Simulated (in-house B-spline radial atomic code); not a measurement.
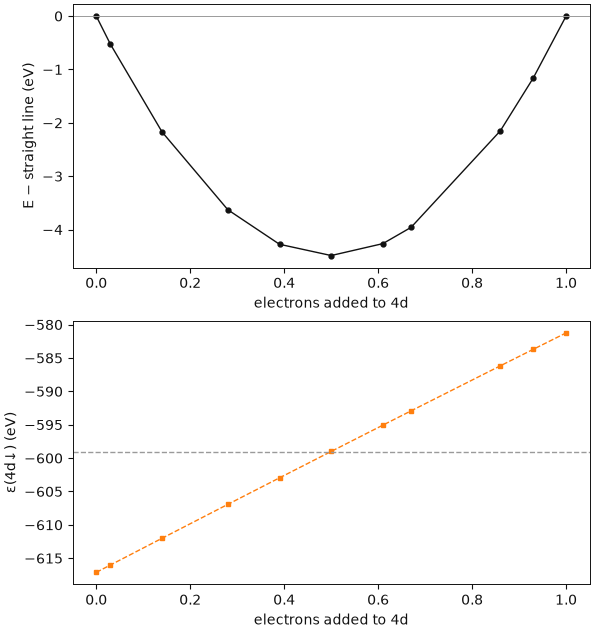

Level of theory: scalar-relativistic (spin-free one-electron X2C) BLYP, spin-polarised, spherical fractional occupations, Fermi nucleus, basis-set limit. Computed with an in-house B-spline radial code. The occupation of the 4d shell is varied from Fr⁴⁺ ([Kr] 4d9 4f14 5s2 5p6 5d10 6s2 6p4 (high spin)) to Fr³⁺ ([Xe] 4f14 5d10 6s2 6p4 (high spin)), with spherical fractional occupations. The plot shows the total energy less the straight line between the end points, and the eigenvalue of 4d↓ (the dashed line is minus the energy to take the whole electron out).

**Is the energy convex or concave in the occupation, and by how much?**

The curve is convex (below the straight line), with the largest deviation among the points computed, −4.49 eV, at 0.5. The end points differ by 599.1 eV, the energy to take the electron out. The eigenvalue, which is the slope of the energy (Janak's theorem), moves from −617.1 eV at 0 to −581.2 eV at 1; for a straight line it would stay constant, and a parabola would sag by an eighth of this change, scaled to a whole electron, 4.49 eV. Convexity is the mark of the delocalisation error, which puts fractional charges too low; for p, d and f shells the spherical spreading of the fraction adds to it. The shell lies under occupied ones, so the straight line is a guide here rather than an exact condition.

Run times: 11 timed runs behind this needed 0.22 to 0.35 s of wall time each (median 0.23 s), on one thread (processor not recorded).
